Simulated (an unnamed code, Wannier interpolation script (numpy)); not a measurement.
# Berry curvature and Hall response of 1T ReFI monolayer, part 2 of 3

How large a transverse current does the Berry curvature of 1T ReFI monolayer drive, and how does it follow the filling?

unnamed code; PBE, plane waves, spinors with spin–orbit coupling; Wannier interpolation.

So far. Step 4 (SCF on spinors): The run ends ferromagnetic, in the typed pattern. Step 5 (Topological invariants): A finite Chern number means a quantised Hall conductance where the Fermi energy lies in the gap. But these bands overlap the next ones in energy by 0.44 eV, so the system conducts: the index belongs to the lowest 29 bands, and no quantised response follows.

### 6. Wannier functions

Level of this step: PBE plane-wave DFT on spinors with spin-orbit coupling, norm-conserving fully relativistic potentials; Wannier functions (unnamed code).

The dense sums are done on a tight-binding model made from this coarse mesh. The frozen window covers the Fermi energy, where the model has to be best; the outer window reaches high to give the trial orbitals states to project on.

Trial orbitals: Re 6s, Re 5d, F 2s, F 2p, I 5s and I 5p (28 spinor functions). The windows are counted from the Fermi energy of the run before: outer to 10.0 eV above it, frozen to 1.9 eV.

Contents of input.yaml:

```yaml
crystal:
  lattice:
    - [3.7071820553, 0.0, 0.0]
    - [-1.8535910277, 3.2105138364, 0.0]
    - [0.0, 0.0, 15.94]
  atoms:
    - { symbol: Re, position: [0.0, 0.0, 0.5063481725], spin: 2.0, spin_axis: [0.0, 0.0, 1.0] }
    - { symbol: F, position: [0.3333333333, 0.6666666667, 0.5772627362] }
    - { symbol: I, position: [0.6666666667, 0.3333333333, 0.4163890913] }
kpoints:
  mp_grid: { grid: [7, 7, 1] }
scf:
  occupations: { method: fermi_dirac, width: 0.05 }
  n_extra_bands: 9
  max_iter: 120
  lower_state_search: "off"
hamiltonian:
  xc: pbe
  pseudopotentials: { kind: nc_fr }
magnetization:
  noncollinear: true
  spin_orbit: true
basis:
  ecutwfc: 910.0
checkpoint:
  read: ck
  post_process_only: true
output:
  wannier:
    kmesh: [4, 4, 1]
    projections:
      - { species: Re, l: s, shell: 6 }
      - { species: Re, l: d, shell: 5 }
      - { species: F, l: s, shell: 2 }
      - { species: F, l: p, shell: 2 }
      - { species: I, l: s, shell: 5 }
      - { species: I, l: p, shell: 5 }
    seedname: w
    disentanglement:
      window: [-23.15, 10.66]
      frozen_window: [-23.15, 2.56]
      conv_tol: 1.0e-07
      mix: 1.0
    minimise: true
    stability_check: false
    conv_tol: 1.0e-05
    max_iter: 1500
    write_tb: true
    ahc: { kmesh: [16, 16, 1], sigma_tolerance_s_per_cm: 50.0 }
```

Run with:

```console
$ dft run input.yaml --threads 4 --pin off --max-ram 10240MiB --backend cpu --events-out ev --progress --plain --runs-dir out
```

Numbers of over 12 decimals in the logs are rounded to 6 here.

The log of the run:

```text
[...]
Crystal: 3 atoms, lattice volume = 189.717 Å³
Basis set: ecut = 910 eV, 11713 PW (Γ)
Bands: 38, of which v1, the nominal top of the filled ones, is band 29 counted from 1 (28 counted from 0)
Symmetry: 3 space group operations + 3 with time reversal
[...]
k-points: 12 of 49 (time reversal used)
Projection manifold: j_resolved (fully-relativistic pseudo-atomic orbitals)
[...]
SCF 1: post-processed at a frozen density
[...]
WARN: eigensolver did not converge (k=0): 2 band(s) unlocked after 20 sweeps at ethr=1.60e-12 eV (storage-precision floor; scheduled 1.00e-12 eV) (lowest unlocked band 36, counted from 0; max residual 5.62e-4 eV among the unlocked bands, 5.62e-4 eV over every band; other slots of this pass that fall short are told together in one closing line; warning suppressed until the next SCF loop or pass starts)
WARN: eigensolver did not converge in 7 slots of this pass, the one above among them; of largest residual over every band (k=6): 4 band(s) unlocked (lowest unlocked band 34, counted from 0; max residual 5.26e-3 eV among the unlocked bands, 5.26e-3 eV over every band); of lowest unlocked band (k=1): band 34
the Wannier pass solved 7 of the 16 points of its mesh, and has the states at the others by symmetry: states obtained by the crystal's operations at points that were solved too leave a residual of 3.96e-13 eV (read by the count's bands and the next), within 1.67e-5 eV
[...]
post-processed at a frozen density (a non-self-consistent diagonalisation pass)
Frozen density: held to its close (this run's Kohn–Sham map moves it by 1.014 times the closing residual that it is held to, a close tighter than 2.5e-8 e/Å³ being held as that figure; up to 4 times is held)
Magnetization: |M| = 0.8368 μB,  M = (+0.0000, -0.0000, +0.8368) μB
Absolute magnetization: 0.9149 μB (∫|m|)
  site 0: m = (+0.0000, -0.0000, +0.5999) μB, |m| = 0.5999 μB  (R = 1.00 Å)
  site 1: m = (+0.0000, -0.0000, +0.0152) μB, |m| = 0.0152 μB  (R = 1.00 Å)
  site 2: m = (-0.0000, -0.0000, -0.0095) μB, |m| = 0.0095 μB  (R = 1.06 Å)
Free energy (F): -3386.139762 eV
[...]
Internal energy: -3386.119690 eV  (E = F + TS)
E sigma→0 (E₀):  -3386.129726 eV
Entropy (-TS):   -0.020073 eV (-6.691 meV/atom)
Fermi energy:    0.664970 eV
[...]
--- Band table (eV; the first three rows and the last of 12) ---
  k-point 0: bands = [... 25 lower, -0.7020, -0.5007, -0.2360, 0.0547, 0.3552, 2.1216, 2.2525, 2.6274, ... 5 higher]
  k-point 1: bands = [... 25 lower, -0.5172, -0.4168, -0.1113, 0.2161, 0.5156, 1.9052, 2.2534, 2.6164, ... 5 higher]
  k-point 2: bands = [... 25 lower, -0.5474, -0.1903, 0.0906, 0.5448, 0.7635, 1.5067, 1.9112, 2.5414, ... 5 higher]
  k-point 11: bands = [... 25 lower, -0.2818, 0.1382, 0.2914, 0.4909, 0.6761, 1.5514, 1.9164, 2.7404, ... 5 higher]
Wannier search: line search 1 of at most 1500: gauge-dependent spread (as the search counts it) 9.3979949 Å², largest recent change 2.0e0 Å² against conv_tol 1.0e-5 Å², 0 stops escaped
[...]
WARN: <dir> 36 periodic images of 36 elements of H(R) lie 4.88e-4 to 1.95e-3 Å beyond their element's nearest image, near the 9.77e-4 Å window within which an element is shared among its images; whether they share it moves the interpolated H(k) by 3.5e-2 eV (Frobenius norm, root mean square over the Brillouin zone); at the model's own mesh points H(k) does not change
```

Wall time 40 s (4 threads of Intel Xeon Platinum 8488C (Sapphire Rapids), shared host); peak memory 1.7 GiB.

Numbers from this step:

| Item | Value |
| --- | --- |
| gauge-invariant spread | 31.26 Å² |
| total spread | 36.93 Å² |
| line searches of the spread | 894 |
| subspace iterations | 40 |

w.ahc.toml

```text
mesh = [16, 16, 1]
sigma_tolerance_s_per_cm = 50.0
# the errors of sigma are of its sum over the zone: they say nothing of the Wannier model that is summed
dis_n_iter = 40
dis_converged = true
minimise_n_iter = 894
minimise_converged = true
minimise_end = "settled"
b_vectors_match_mmn = true
fermi_source = "both-meshes"

[[fermi]]
fermi_ev = 0.6649
sigma_source = "wannier-interpolation"
sigma_s_per_cm = [0.1864, 0.1766, -203.5542]

[fermi.scan]
fermi_ev = 0.6649
bz_sum = "stratified"
sigma_s_per_cm = [0.1864, 0.1766, -203.5542]
sigma_error_s_per_cm = [0.2329, 0.1695, 4.2301]
stratified_sigma_s_per_cm = [0.1864, 0.1766, -203.5542]
stratified_standard_error_s_per_cm = [0.2329, 0.1695, 4.2301]
near_crossing_error_s_per_cm = 4.4995
filled_states_min_max = [20, 22]
cells_refined = 0

[fermi.scan.terms_ang2]
omega_bar = [0.0004, -0.0014, 0.0951]
d_a = [-0.0018, 0.0000, -0.0814]
d_d = [0.0000, 0.0000, 1.5727]
```

The run warns that some states missed the solver's threshold; the test on the path below shows whether that reached the model.

### 7. Interpolation on dense meshes

Now the model is summed over the zone. Several meshes show the convergence; the finer ones use the symmetry of the state to skip equivalent points.

A script picks the subspace from the projections, lowers the spread by a short descent, and takes spin and orbital operators from the orthonormalised projections. Pairs of states closer than 0.02 eV are damped in the spin and orbital sums (the key broadening serves the optics alone). Meshes are rounded to multiples of the Wannier mesh, and the results are averaged over the point group, which imposes its zeros and equalities. The tops of the windows are set anew from the energies on the Wannier mesh. The cell holds 15.9 Å along the normal, vacuum included. Logs give S/cm of that cell; tables and results give the sheet's conductance, and components with a current or field along the normal have no meaning. The axis is that of the majority spin, which the programs print as a positive magnetization.

Contents of berry.in:

```
seed = w
model = projections
fermi_energy = 0.66497
temperature = 300
threads = 4
electrons = 21
moments = 0.000 -0.000 0.593  0.000 -0.000 0.049  0.000 0.000 0.011
meshes = 52 52 1  108 108 1  164 164 1
reduce_mesh = true
outer_window = -23.15 10.28
frozen_window = -23.15 2.91
subspace_iterations = 15
spread_steps = 150
start = atomic
broadening = 0.2
plane = -0.5 -0.5 -0.0  1 0 0  0 1 0
plane_points = 61
node_window = 0.2
node_mesh = 14
tight_binding_limit = true
bands_file = bands.tsv
path = 0 0 0  0.5 0 0  0.33333333 0.33333333 0  0 0 0
check_window = 1.5
```

Run with:

```console
$ python berry.py berry.in
```

The log of the run:

```text
Wannier interpolation of Berry-phase quantities

 bands 56, functions 28, k-points 16 (4 4 1), neighbours 8
 states in the outer window: 44 to 47; frozen: 26 to 26
 subspace: Omega_I = 32.1524 A^2 after 15 iterations; least singular value of the projections 4.73e-01; spread descent 150 steps; share on the trial orbitals 0.9786
 total spread 38.1541 A^2
   n      centre (A)                     spread (A^2)
   1   -0.0001   -0.0002    8.7345     2.6163
   2    0.0001   -0.0009    8.7141     2.7706
   3    0.0000   -0.0443    7.9252     1.6297
   4    0.0004   -0.0532    7.9064     1.7296
   5    0.0008    0.0477    8.0105     1.5441
   6   -0.0008    0.0507    8.0016     1.6002
[...]
sums are averaged over 6 operations of the point group (3 with time reversal)
 Fermi level of the model for 21 electrons at 300 K: 0.6660 eV (+1 meV from the typed one)

 bands on the path within 1.5 eV of the Fermi level: miss against the run's own, r.m.s. 17.7 meV, largest 96 meV (669 levels)
 model ready after 3 s

 anomalous Hall conductivity at the Fermi level (S/cm)
   mesh            T = 0: yz          zx          xy    |  T: yz          zx          xy       seconds   points summed
   52   52    1          0.0         0.0      -243.9  |         0.0         0.0      -233.1       1.1      2704
  108  108    1          0.0         0.0      -240.1  |         0.0         0.0      -233.8       1.0      2176
  164  164    1          0.0         0.0      -239.9  |         0.0         0.0      -233.5       1.9      4816
 mesh 52 52 1: spin Hall z:xy x:yz y:zx    -129.2      -9.8     -15.3; orbital    -134.3     -72.9      38.1; Nernst   0.000   0.000  -0.798
 mesh 108 108 1: spin Hall z:xy x:yz y:zx    -129.5      -9.8     -15.3; orbital    -151.7     -72.8      36.9; Nernst   0.000   0.000  -0.874
 mesh 164 164 1: spin Hall z:xy x:yz y:zx    -129.6      -9.8     -15.3; orbital    -153.0     -72.8      37.0; Nernst   0.000   0.000  -0.885
 without the off-diagonal position elements, mesh 108 108 1, at T:         0.0         0.0      -229.1
 largest part removed by the averaging on the shifted mesh 52 52 1 (noise of model and mesh): ahc 0, shc 5, ohc 25

 at the Fermi level, T = 300 K: states below 21.000, density of states 2.604 /eV a cell
 anomalous Nernst conductivity yz zx xy (A/(m K)):     0.000     0.000    -0.885
 plasma energies xx yy zz (eV):    1.290    1.290    0.000
 spin moment of the model (muB):    0.000    0.000    0.841
 orbital moment about the atoms (muB):   0.0000   0.0000   0.2179
 spin Hall conductivity ((hbar/e) S/cm); rows current, columns field
   x        -8.3        0.0        0.0
             0.0        8.3       -9.8
             0.0       15.3        0.0
   y         0.0        8.3        9.8
             8.3        0.0        0.0
           -15.3        0.0        0.0
   z         0.0     -129.6        0.0
           129.6        0.0        0.0
             0.0        0.0        0.0
 orbital (atom-centred) Hall conductivity ((hbar/e) S/cm); rows current, columns field
   x        46.9        0.0        0.0
             0.0      -46.9      -72.8
             0.0      -37.0        0.0
   y         0.0      -46.9       72.8
           -46.9        0.0        0.0
            37.0        0.0        0.0
   z         0.0     -153.0        0.0
           153.0        0.0        0.0
             0.0        0.0        0.0
 Berry curvature dipole D_ab:   0.0000  -0.0026   0.0000   0.0026   0.0000   0.0000   0.0000   0.0000   0.0000

[...]
curvature map on 61 x 61 points: largest |Omega| x y z (A^2)        1.6        1.5       65.3

 touching points of neighbouring bands within 0.2 eV: 0 found (0 s; the search isn't exhaustive)
    k (fractional)              lower band  E-EF (eV)  Chern number

 done after 9 s
```

Elapsed: 9.9 s, on 4 threads; peak memory 0.13 GiB.

The model follows the run's bands within 1.5 eV of the Fermi energy to 18 meV r.m.s. and 96 meV at worst, inside the 50 and 400 meV that were set as limits.

Wannier model against the run's bands. Electronic bands along the path, in eV, zero at the Fermi level of the self-consistent run; # counts the bands kept:

```
point    #10    #11    #12    #13    #14   #15   #16   #17
    Γ  -1.37  -1.17  -0.90  -0.61  -0.31  1.46  1.59  1.96
    M  -1.37  -0.56  -0.28   0.16   0.43  1.39  1.68  1.93
    K  -0.93  -0.90  -0.33  -0.06   0.30  0.94  1.08  2.31
    Γ  -1.37  -1.17  -0.90  -0.61  -0.31  1.46  1.59  1.96
```

The same for DFT:

```
point    #10    #11    #12    #13    #14   #15   #16   #17
    Γ  -1.37  -1.17  -0.90  -0.61  -0.31  1.46  1.59  1.96
    M  -1.37  -0.56  -0.28   0.16   0.43  1.39  1.68  1.93
    K  -0.94  -0.93  -0.33  -0.10   0.26  0.96  1.09  2.46
    Γ  -1.37  -1.17  -0.90  -0.61  -0.31  1.46  1.59  1.96
```

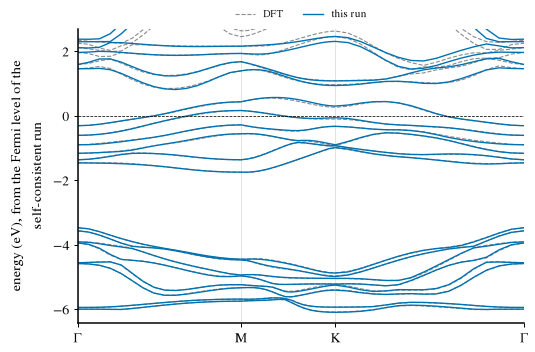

Electronic bands along the path; dashed: DFT.

On the meshes from coarse to fine the Hall conductance at 300 K reads -0.959, -0.962 and -0.961 e²/h. The last step changes it by under 1 %, so at the Fermi energy the sum has settled for this model.

On the meshes from coarse to fine the spin Hall component z:xy at 300 K reads -0.532, -0.533 and -0.533 (hbar/e) e²/h. The last step changes it by under 1 %, so at the Fermi energy the sum has settled for this model.

T = 300 K, mesh [164, 164, 1]. Table of anomalous Hall conductivity, xy by shift of the Fermi energy, zero at the neutral filling:

```
shift of the Fermi energy (eV)  anomalous Hall conductivity, xy (e²/h)
                         -1.50                                   0.123
                         -1.25                                  -0.509
                         -1.00                                  -0.251
                         -0.75                                   -1.04
                         -0.50                                   -1.42
                         -0.25                                  -0.304
                          0.00                                  -0.961
                          0.25                                   0.051
                          0.50                                   0.065
                          0.75                                  -0.007
                          1.00                                   0.088
                          1.25                                  -0.031
                          1.50                                    0.41
```

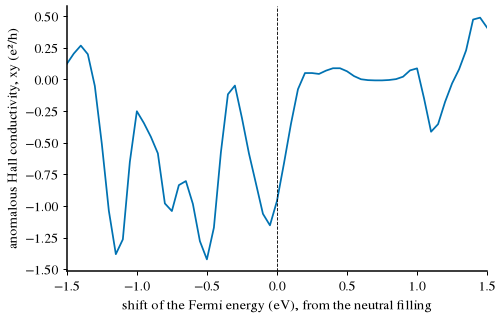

Anomalous Hall conductivity, xy against shift of the Fermi energy.

T = 300 K, mesh [164, 164, 1]. The spin Hall conductivity, z:xy by shift of the Fermi energy, zero at the neutral filling:

```
shift of the Fermi energy (eV)  spin Hall conductivity, z:xy ((hbar/e) e²/h)
                          -1.4                                       -0.0870
                          -1.2                                         0.444
                          -1.0                                        -0.149
                          -0.8                                        -0.811
                          -0.6                                        -0.201
                          -0.4                                        -0.205
                          -0.2                                        -0.533
                           0.0                                        -0.533
                           0.2                                         0.079
                           0.4                                        -0.007
                           0.6                                       -0.0480
                           0.8                                        -0.051
                           1.0                                        -0.084
                           1.2                                         0.310
                           1.4                                         0.725
```

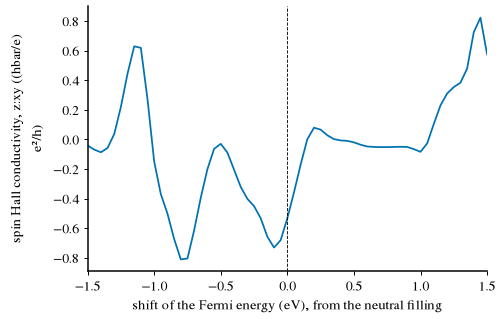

Spin Hall conductivity, z:xy against shift of the Fermi energy.

The orbital current is built from atom-centred L of all projected shells; its size, and at times its sign, hang on that choice and on the model.

T = 300 K, mesh [164, 164, 1]. Table of orbital Hall conductivity, z:xy by shift of the Fermi energy, zero at the neutral filling:

```
shift of the Fermi energy (eV)  orbital Hall conductivity, z:xy ((hbar/e) e²/h)
                         -1.50                                           -0.539
                         -1.25                                           -0.995
                         -1.00                                            0.081
                         -0.75                                           -0.423
                         -0.50                                            -0.69
                         -0.25                                            -1.07
                          0.00                                           -0.630
                          0.25                                            -0.48
                          0.50                                            0.179
                          0.75                                            0.177
                          1.00                                            0.569
                          1.25                                             1.26
                          1.50                                             2.53
```

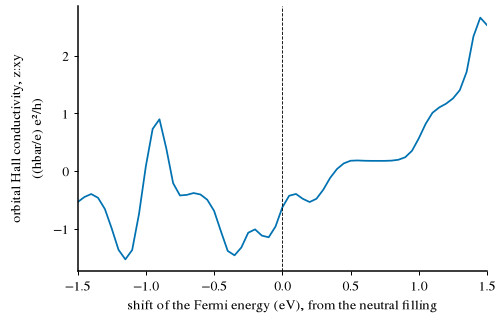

Orbital Hall conductivity, z:xy, plotted against shift of the Fermi energy.

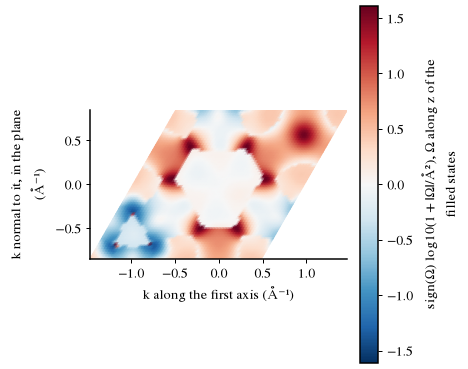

Sign(Ω) log10(1 + |Ω|/Å²), Ω along z of the filled states over k along [1.0, 0.0, 0.0] and k along [0.0, 1.0, 0.0].

### 8. The same on the program's own minimised functions

The Hall conductivity doesn't hang on the choice of functions if both span the same states, so a second set is a check.

Contents of berry.in:

```
seed = w
model = tb_file
fermi_energy = 0.66497
temperature = 300
threads = 4
electrons = 21
moments = 0.000 -0.000 0.593  0.000 -0.000 0.049  0.000 0.000 0.011
meshes = 52 52 1  108 108 1
all_quantities = false
reduce_mesh = true
bands_file = bands.tsv
path = 0 0 0  0.5 0 0  0.33333333 0.33333333 0  0 0 0
check_window = 1.5
```

Run with:

```console
$ python berry.py berry.in
```

The log of the run:

```text
Wannier interpolation of Berry-phase quantities

 model read from w_tb: 28 functions, 31 lattice vectors, mesh 4 4 1
 total spread 36.9298 A^2
   n      centre (A)                     spread (A^2)
   1    0.0002    0.0015    8.8281     2.4775
   2    0.0013    0.0033    8.8955     2.5414
   3    0.0746   -0.0295    7.9492     1.5667
   4    0.0887   -0.0299    7.9303     1.5950
   5   -0.0101    0.0531    7.9959     1.5701
   6   -0.0226    0.0474    8.0337     1.5327
[...]
sums are averaged over 6 operations of the point group (3 with time reversal)
 Fermi level of the model for 21 electrons at 300 K: 0.6653 eV (+0 meV from the typed one)

 bands on the path within 1.5 eV of the Fermi level: miss against the run's own, r.m.s. 27.5 meV, largest 133 meV (671 levels)
 model ready after 0 s

 anomalous Hall conductivity at the Fermi level (S/cm)
   mesh            T = 0: yz          zx          xy    |  T: yz          zx          xy       seconds   points summed
   52   52    1          0.0         0.0      -207.9  |         0.0         0.0      -189.1       0.5      2704
  108  108    1          0.0         0.0      -218.5  |         0.0         0.0      -192.5       0.4      2176
 largest part removed by the averaging on the shifted mesh 52 52 1 (noise of model and mesh): ahc 0

 at the Fermi level, T = 300 K: states below 21.001, density of states 2.590 /eV a cell
 anomalous Nernst conductivity yz zx xy (A/(m K)):     0.000     0.000    -0.370

[...]
done after 1 s
```

Elapsed: 1.6 s, on 4 threads; peak memory 0.09 GiB; 4.3 s of CPU time.

Numbers from this step:

```yaml
miss_along_the_path_near_the_fermi_energy_r_m_s: 0.02748 eV
total_spread: 36.93 Å²
```

On the same mesh the Hall value goes from -0.962 to -0.792 e²/h, a change of 18 %, so this choice matters. The Nernst value goes from -1.4 to -0.59 nA/K.

(Continued in part 3 of 3.)

[Logs and program files are shortened in this print: banners, set-up blocks, solver, clock and traceback lines can be left out without a mark of their own.]

[Logs are printed without paths, hosts, clocks, repeated set-up lines and the standing remarks that a program may print on its own settings, such as how far it seeks lower states.]

[Hosts, paths, dates, database ids (printed as entryN), source tags and the programs' standing remarks are cut or masked in the printed files.]

[Where a cell is said to come from a database of computed structures, the database is the Materials Project.]

[Lattice constants of own cells that a recipe calls measured were typed without a cited source.]
